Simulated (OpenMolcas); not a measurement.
**OH− (hydroxide): a chain of runs**

We compute the energy (UHF/6-31G), then the energy (CASSCF(2,2)/6-31G), then a single-point energy (CASPT2(2,2)/6-31G), then the energy (SC-NEVPT2(2,2)/6-31G), then a single-point energy (MRCI(2,2)/6-31G) of OH− (hydroxide). 

Program for the calculation: OpenMolcas 26.06.

## (1) The molecule

OH− has 2 atoms, charge -1, and is taken as a singlet. SMILES: `[OH-]`. The O1–H2 distance was set to 2.409 Å, away from the relaxed value.

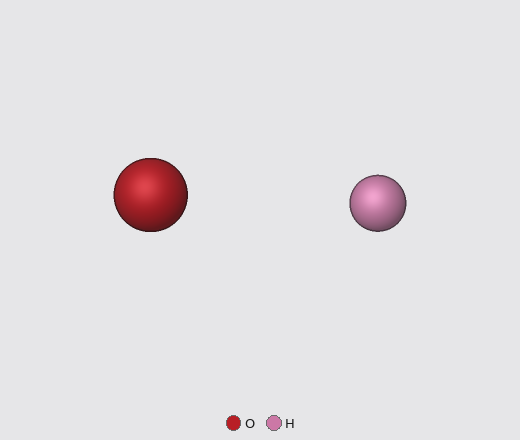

Viewed from a chosen angle; oxygen red, hydrogen pink.

## (2) A single-point energy at UHF/6-31G (run 1)

mol.xyz

```xyz
2

O      1.647223    -0.527207     0.850012
H     -0.411800     0.131800    -0.212500
```

step1.input

```
&GATEWAY
  BasLib=$CurrDir
  Coord=mol.xyz
  Basis=6-31G
  Group=NoSym

&SEWARD

&SCF
  UHF
  Charge=-1
  Scramble=0.25
  PrOrbitals=1 1
```

The basis set 6-31G is read from a file made from the Basis Set Exchange's data (not shown).

Started as:

```
export MOLCAS_MEM=1860
pymolcas step1.input > step1.log
```

Log:

```text
--- Start Module: gateway ---
[...]
--- Stop Module: gateway /rc=_RC_ALL_IS_WELL_ ---
--- Start Module: seward ---
[...]
      Basis functions           11
--- Stop Module: seward /rc=_RC_ALL_IS_WELL_ ---
--- Start Module: scf ---
[...]
       Convergence after  20 Iterations
[...]
::    Total SCF energy                                -75.2181814949
[...]
      Total spin, S                                     0.5945096398
[...]
      Total electronic charge=   10.000000
      Total            charge=   -1.000000
[...]
      Dipole Moment (debye):
      Origin of the operator (angstrom)=    1.5252   -0.4881    0.7870
                   X= -2.7107E-01               Y=  8.6829E-02               Z= -1.3991E-01           Total=  3.1717E-01
      Center of Charge (angstrom)
[...]
--- Stop Module: scf /rc=_RC_ALL_IS_WELL_ ---
[...]
```

Wall time 1.9 s (1 thread of Arm Neoverse V1, shared host); peak memory 0.37 GiB.

## (3) The energy at CASSCF(2,2)/6-31G (run 2)

mol.xyz is that of step 2.

step2.inp

```
* HO CASSCF
>>> EXPORT MOLCAS_PRINT=2
&GATEWAY
BASLIB=$CurrDir
COORD=mol.xyz
BASIS=6-31G
GROUP=NoSym
&SEWARD
&RASSCF
FILEORB=$CurrDir/step1.UnaOrb
SPIN=1
NACTEL=2 0 0
INACTIVE=4
RAS2=2
ORBLISTING=Nothing
ORBAPPEAR=Compact
```

The basis set 6-31G is read from a file made from the Basis Set Exchange's data (not shown).

Started as:

```
export MOLCAS_MEM=1860
pymolcas step2.inp > step2.log
```

Log:

```text
--- Start Module: gateway ---
[...]
--- Stop Module: gateway /rc=_RC_ALL_IS_WELL_ ---
--- Start Module: seward ---
[...]
      Basis functions           11
--- Stop Module: seward /rc=_RC_ALL_IS_WELL_ ---
--- Start Module: rasscf ---
[...]
      Number of active orbitals                  2
[...]
      Spin quantum number                      0.0
[...]
      Active orbitals                            2
[...]
      Number of CSFs                             3
[...]
      Number of root(s) required                 1
[...]
      Convergence after 16 iterations
[...]
      printout of CI-coefficients larger than  0.05 for root  1
      energy=     -75.226042
      conf/sym  11     Coeff  Weight
             1  20  -0.85364 0.72870
             3  02   0.52086 0.27130
      Natural orbitals and occupation numbers for root  1
      sym 1:   1.457404   0.542596
      ************************************************************************************************************************
      *                                                    Final results                                                     *
[...]
::    RASSCF root number  1 Total energy:    -75.22604198
[...]
      Total electronic charge=   10.000000
      Total            charge=   -1.000000
[...]
      Dipole Moment (debye):
      Origin of the operator (angstrom)=    1.5252   -0.4881    0.7870
                   X=  6.1835E-02               Y= -1.9790E-02               Z=  3.1908E-02           Total=  7.2342E-02
      Center of Charge (angstrom)
[...]
--- Stop Module: rasscf /rc=_RC_ALL_IS_WELL_ ---
[...]
```

It took 1.9 s on 1 thread of Arm Neoverse V1, shared host; peak memory 0.37 GiB.

## (4) A single-point energy at CASPT2(2,2)/6-31G (run 3)

mol.xyz is that of step 3.

step3.inp

```
* HO CASPT2

&GATEWAY
  BasLib=$CurrDir
  Coord=mol.xyz
  Basis=6-31G
  Group=NoSym

&SEWARD

&RASSCF
  FileOrb=$CurrDir/step2.RasOrb
  Spin=1
  Nactel=2 0 0
  Inactive=4
  Ras2=2
  OrbListing=Nothing
  OrbAppear=Compact

&CASPT2
  Imaginary=0.1
  Frozen=1
```

The basis set 6-31G is read from a file made from the Basis Set Exchange's data (not shown).

Started as:

```
export MOLCAS_MEM=1860
pymolcas step3.inp > step3.log
```

Log:

```text
--- Start Module: gateway ---
[...]
--- Stop Module: gateway /rc=_RC_ALL_IS_WELL_ ---
[...]
      Basis functions           11
[...]
--- Start Module: rasscf ---
[...]
      Number of active orbitals                  2
[...]
      Spin quantum number                      0.0
[...]
      Active orbitals                            2
[...]
      Number of CSFs                             3
[...]
      Number of root(s) required                 1
[...]
      Convergence after  4 iterations
[...]
      printout of CI-coefficients larger than  0.05 for root  1
      energy=     -75.226042
      conf/sym  11     Coeff  Weight
             1  20  -0.85364 0.72870
             3  02   0.52086 0.27130
      Natural orbitals and occupation numbers for root  1
      sym 1:   1.457406   0.542594
      ************************************************************************************************************************
      *                                                    Final results                                                     *
[...]
::    RASSCF root number  1 Total energy:    -75.22604198
[...]
      Total electronic charge=   10.000000
      Total            charge=   -1.000000
[...]
      Dipole Moment (debye):
      Origin of the operator (angstrom)=    1.5252   -0.4881    0.7870
                   X=  6.1840E-02               Y= -1.9792E-02               Z=  3.1911E-02           Total=  7.2348E-02
      Center of Charge (angstrom)
[...]
--- Stop Module: rasscf /rc=_RC_ALL_IS_WELL_ ---
--- Start Module: caspt2 ---
[...]
 ###    WARNING: User changed nr of frozen orbitals.                         ###
 ###############################################################################
[...]
      E2 (Variational):          -0.0909954976
      Total energy:             -75.3170374814
[...]
      Reference weight:           0.97224
[...]
::    CASPT2 Root  1     Total energy:    -75.31703748
[...]
--- Stop Module: caspt2 /rc=_RC_ALL_IS_WELL_ ---
[...]
```

It took 1.7 s on 1 thread of Arm Neoverse V1, shared host; peak memory 0.37 GiB.

## (5) The energy at SC-NEVPT2(2,2)/6-31G (run 4)

mol.xyz is that of step 4.

step4.inp

```
&GATEWAY
 BasLib=$CurrDir
 Coord=mol.xyz
 Basis=6-31G
 Group=NoSym

&SEWARD

&RASSCF
 FileOrb=$CurrDir/step2.RasOrb
 Spin=1
 Nactel=2 0 0
 Inactive=4
 Ras2=2
 OrbListing=Nothing
 OrbAppear=Compact

&CASPT2
 SC-NEVPT2
 Frozen=1
```

The basis set 6-31G is read from a file made from the Basis Set Exchange's data (not shown).

Started as:

```
export MOLCAS_MEM=1860
pymolcas step4.inp > step4.log
```

Log:

```text
--- Start Module: gateway ---
[...]
--- Stop Module: gateway /rc=_RC_ALL_IS_WELL_ ---
[...]
      Basis functions           11
[...]
--- Start Module: rasscf ---
[...]
      Number of active orbitals                  2
[...]
      Spin quantum number                      0.0
[...]
      Active orbitals                            2
[...]
      Number of CSFs                             3
[...]
      Number of root(s) required                 1
[...]
      Convergence after  4 iterations
[...]
      printout of CI-coefficients larger than  0.05 for root  1
      energy=     -75.226042
      conf/sym  11     Coeff  Weight
             1  20  -0.85364 0.72870
             3  02   0.52086 0.27130
      Natural orbitals and occupation numbers for root  1
      sym 1:   1.457406   0.542594
      ************************************************************************************************************************
      *                                                    Final results                                                     *
[...]
::    RASSCF root number  1 Total energy:    -75.22604198
[...]
      Total electronic charge=   10.000000
      Total            charge=   -1.000000
[...]
      Dipole Moment (debye):
      Origin of the operator (angstrom)=    1.5252   -0.4881    0.7870
                   X=  6.1840E-02               Y= -1.9792E-02               Z=  3.1911E-02           Total=  7.2348E-02
      Center of Charge (angstrom)
[...]
--- Stop Module: rasscf /rc=_RC_ALL_IS_WELL_ ---
--- Start Module: caspt2 ---
[...]
 ###    WARNING: User changed nr of frozen orbitals.                         ###
 ###############################################################################
[...]
      E2 (Variational):          -0.0888102456
[...]
      E2 (Variational):          -0.0887963634
      Total energy:             -75.3148383472
[...]
      Reference weight:           0.97427
[...]
::    SC-NEVPT2 Root  1     Total energy:    -75.31483835
[...]
--- Stop Module: caspt2 /rc=_RC_ALL_IS_WELL_ ---
[...]
```

Wall time 1.7 s (1 thread of Arm Neoverse V1, shared host); peak memory 0.37 GiB.

## (6) The energy at MRCI(2,2)/6-31G (run 5)

mol.xyz is that of step 5.

step5.inp

```
&GATEWAY
BasLib=$CurrDir
Coord=mol.xyz
Basis=6-31G
Group=NoSym
&SEWARD
&RASSCF
FileOrb=$CurrDir/step2.RasOrb
Spin=1
Nactel=2 0 0
Inactive=4
Ras2=2
OrbListing=Nothing
OrbAppear=Compact
&MOTRA
LumOrb
Frozen=1
&GUGA
Electrons=8
Spin=1
Inactive=3
Active=2
CIAll=1
&MRCI
SDCI
```

The basis set 6-31G is read from a file made from the Basis Set Exchange's data (not shown).

Started as:

```
export MOLCAS_MEM=1860
pymolcas step5.inp > step5.log
```

Log:

```text
--- Start Module: gateway ---
[...]
--- Stop Module: gateway /rc=_RC_ALL_IS_WELL_ ---
[...]
      Basis functions           11
[...]
      Number of active orbitals                  2
[...]
      Spin quantum number                      0.0
[...]
      Active orbitals                            2
[...]
      Number of CSFs                             3
[...]
      Number of root(s) required                 1
[...]
      Convergence after  4 iterations
[...]
      printout of CI-coefficients larger than  0.05 for root  1
      energy=     -75.226042
      conf/sym  11     Coeff  Weight
             1  20  -0.85364 0.72870
             3  02   0.52086 0.27130
      Natural orbitals and occupation numbers for root  1
      sym 1:   1.457406   0.542594
      ************************************************************************************************************************
      *                                                    Final results                                                     *
[...]
::    RASSCF root number  1 Total energy:    -75.22604198
[...]
      Dipole Moment (debye):
      Origin of the operator (angstrom)=    1.5252   -0.4881    0.7870
                   X=  6.1840E-02               Y= -1.9792E-02               Z=  3.1911E-02           Total=  7.2348E-02
      Center of Charge (angstrom)
[...]
      *** WARNING: Default frozen orbitals is overwritten by user input.
      *** Default values:   1
[...]
--- Start Module: guga ---
[...]
--- Stop Module: guga /rc=_RC_ALL_IS_WELL_ ---
--- Start Module: mrci ---
[...]
       (But an ACPF correction will be computed)
       USE THE DEFAULT ACPF G-VALUE GFAC=  0.25000000000000000
[...]
                      CI ENERGY:   -75.31979708
[...]
                ACPF CORRECTION:    -0.00224335
[...]
      Total electronic charge=   10.000000
      Total            charge=   -1.000000
[...]
     ACPF CORRECTION:     -0.00224335
[...]
  CI State   1     Total energy:    -75.31979708     QDav:     -0.00301518     QACPF:     -0.00224335
[...]
--- Stop Module: mrci /rc=_RC_ALL_IS_WELL_ ---
[...]
```

Run time: 1.8 s. Hardware: 1 thread of Arm Neoverse V1, shared host; peak memory 0.37 GiB.

## (7) Outcome

| quantity | value |
| --- | --- |
| run 1, UHF/6-31G: total energy | -75.21818 Eh |
| run 1, UHF/6-31G: HOMO energy | -0.58 eV |
| run 1, UHF/6-31G: LUMO energy | 8.53 eV |
| run 1, UHF/6-31G: HOMO–LUMO gap (to an unbound level, set by the basis) | 9.11 eV |
| run 1, UHF/6-31G: ⟨S²⟩ | 0.948 |
| run 2, CASSCF(2,2)/6-31G: total energy | -75.22604 Eh |
| run 3, CASPT2(2,2)/6-31G: total energy | -75.31704 Eh |
| run 4, SC-NEVPT2(2,2)/6-31G: total energy | -75.31484 Eh |
| run 5, MRCI(2,2)/6-31G: total energy | -75.31980 Eh |

In words: ⟨S²⟩ (run 1, UHF/6-31G) is 0.95 where a pure singlet has 0.00: the reference is spin-contaminated.
